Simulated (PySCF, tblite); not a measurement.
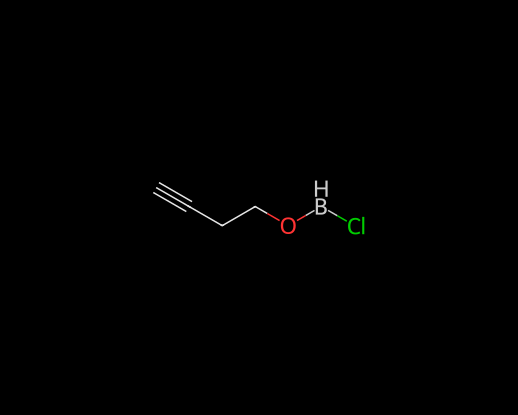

Skeletal drawing of a molecule.

> Write the SMILES.

C#CCCOBCl

> Give the formula, hydrogens included.

C4H6BClO.

> An optimisation with GFN2-xTB gave a structure of which point group?

C1. Other conformers may differ.

More results for the same structure follow; atom numbers are the same in all pictures, views and colours differ. The computed structure is the end point of a GFN2-xTB optimisation. A GFN2-xTB frequency run at this geometry shows a minimum.

**Shape**

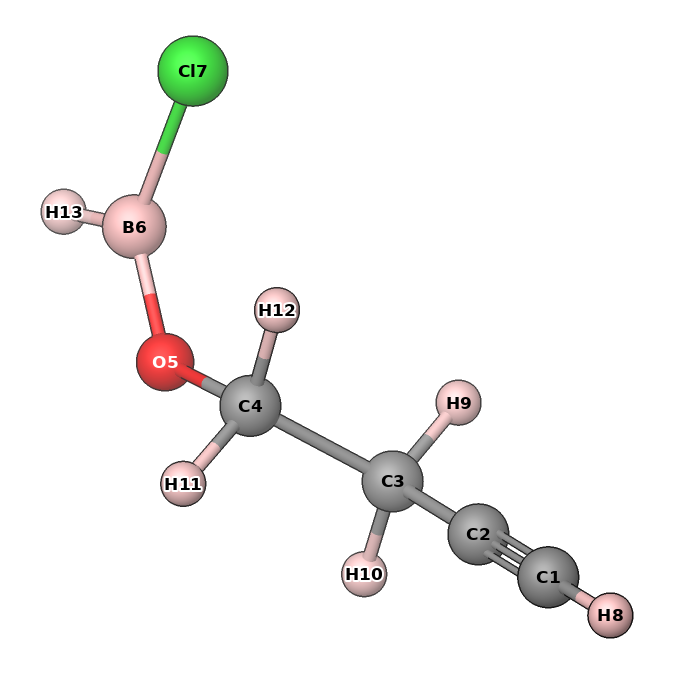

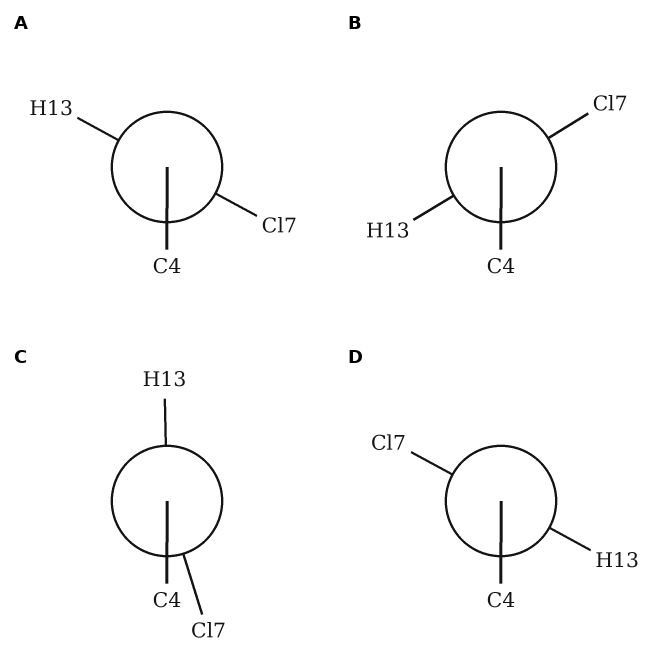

Depth is shown by fading: the farther an atom, the more it takes the colour of the background. Bonds that would overlap in a projection are set slightly apart. A GFN2-xTB frequency run at this geometry shows a minimum.

> Which Newman projection shows the view along O5–B6, with O5 in front?

C. The torsion angle C4–O5–B6–Cl7 is −1°, synperiplanar (eclipsed).

**NMR shielding**

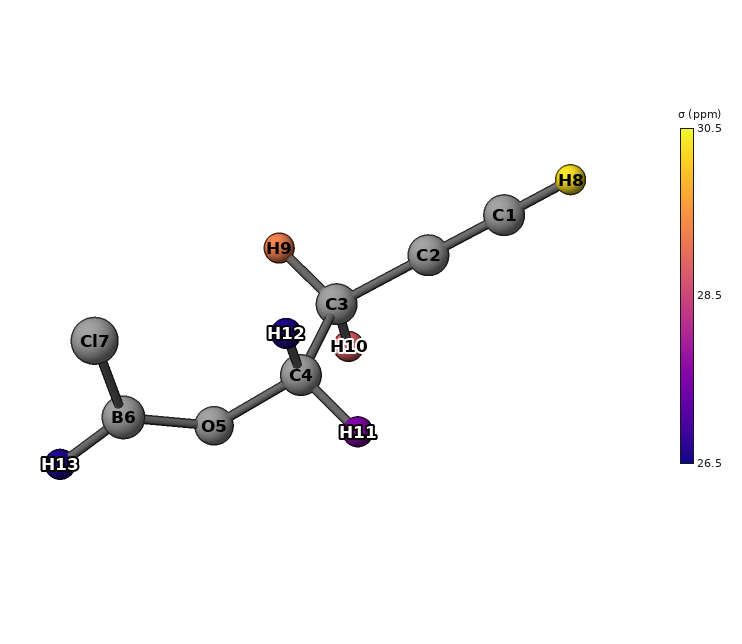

Atoms are coloured by their isotropic NMR shieldings (H only, the others grey). A GFN2-xTB frequency run at this geometry shows a minimum. Level of theory: GIAO PBE0/pcSseg-1 NMR shielding, non-relativistic, gas phase (PySCF 2.14.0).

> Which H atom is the most shielded (lowest chemical shift)?

H8 (30.27 ppm).

> Which H atom is the least shielded (highest chemical shift)?

H12, H13 (26.62 ppm).

> How wide is the range of H shifts?

3.65 ppm.

Give the isotropic NMR shieldings of the H atoms atom by atom.

```csv
atom,σ (ppm)
H8,30.27
H9,29.26
H10,28.85
H11,27.55
H12,26.62
H13,26.62
```

**Dipole moment**

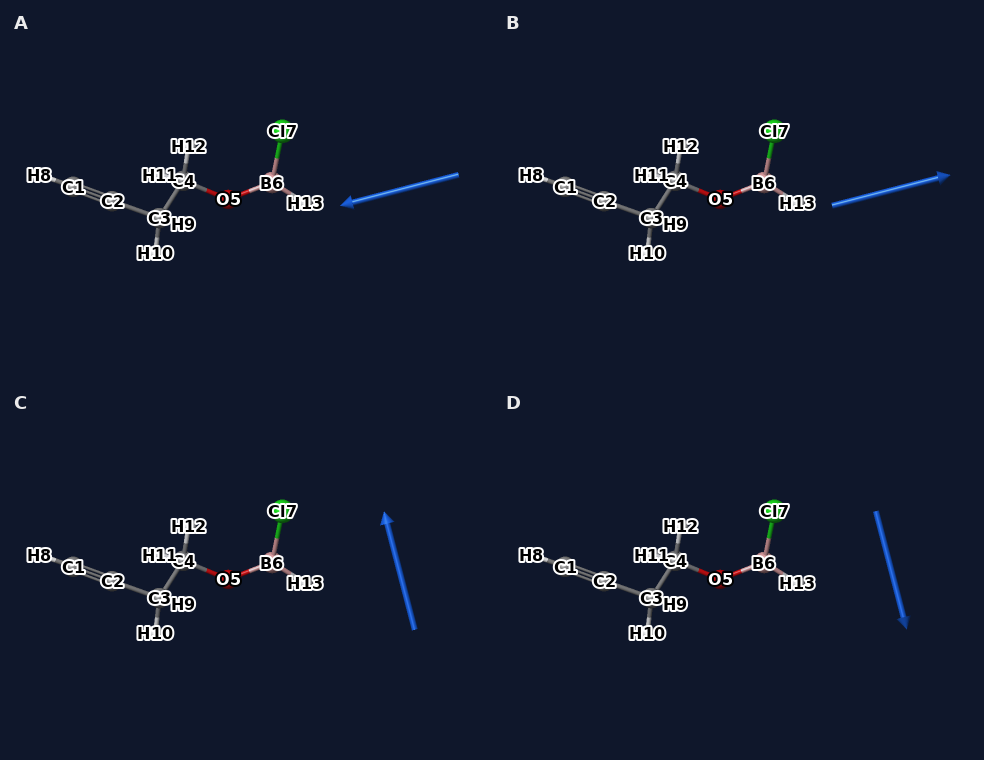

The same molecule four times, each with an arrow. A GFN2-xTB frequency run at this geometry shows a minimum. Level of theory: CAM-B3LYP/def2-SVPD, gas phase (PySCF 2.14.0).

> Which arrow points along the dipole moment, from the negative to the positive end?

A. The dipole moment is 1.32 D; it points from the side of Cl7, H13 to the side of H8 (the outermost atoms at the two ends).

**Quadrupole coupling**

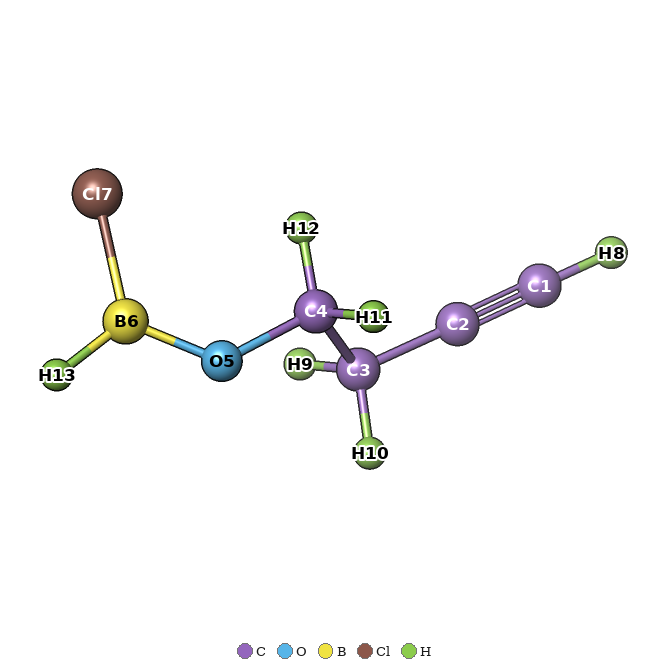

A GFN2-xTB frequency run at this geometry shows a minimum. Electric field gradients from the ground-state density, PBE0/pcSseg-1 (PySCF 2.14.0), non-relativistic apart from any core potentials.

Give the largest field-gradient component, the quadrupole coupling constant and the asymmetry for 17O at O5 (Q = −25.6 mb), 11B at B6 (Q = 40.59 mb), 35Cl at Cl7 (Q = −81.7 mb), 2H at H8 (Q = 2.86 mb), 2H at H9 (Q = 2.86 mb).

```
atom  V_zz (a.u.)  e²qQ/h (MHz)     η
  O5        1.449         −8.71  0.27
  B6        0.354          3.38  0.77
 Cl7        1.931         −37.1  0.56
  H8        0.397         0.267  0.00
  H9        0.297         0.199  0.03
```

The geometry is semi-empirical. Around B such bond lengths and angles can be off by a tenth of an ångström or more and by several degrees, and values that hang on the shape move with them.

Wall times with 13 atoms in the input: PBE0/pcSseg-1 NMR shielding in PySCF, 31 s; TDDFT CAM-B3LYP/def2-SVPD in PySCF, 73 s. They ran on one thread of Arm Neoverse N1. The hosts were shared with other jobs.
